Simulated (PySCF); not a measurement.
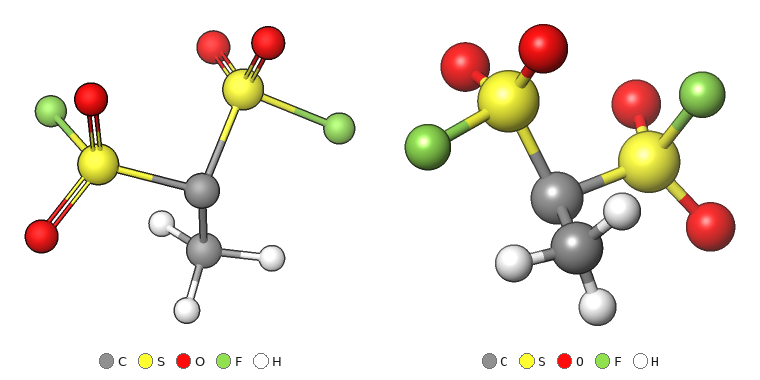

The same structure drawn twice, from different directions.

Charge −1, singlet. Geometry: a frame of a GFN2-xTB molecular-dynamics simulation, not a minimum.

Question: What is the molecular formula?

Answer: C₂H₃F₂O₄S₂⁻, 13 atoms: 2 carbon, 3 hydrogen, 2 fluorine, 4 oxygen and 2 sulfur.

Question: How many bonds of each kind are drawn?

Answer: 4 O–S, 3 C–H, 2 C–S, 2 F–S, 1 C–C.

Question: Does it have rings?

Answer: It has no ring.

Question: Give a SMILES string for it.

Answer: C[C-](S(=O)(=O)F)S(=O)(=O)F

Cost: the PBE0/pcSseg-1 NMR shielding run behind this (13 atoms in its input) took 82 s of wall time on one thread (processor not recorded).
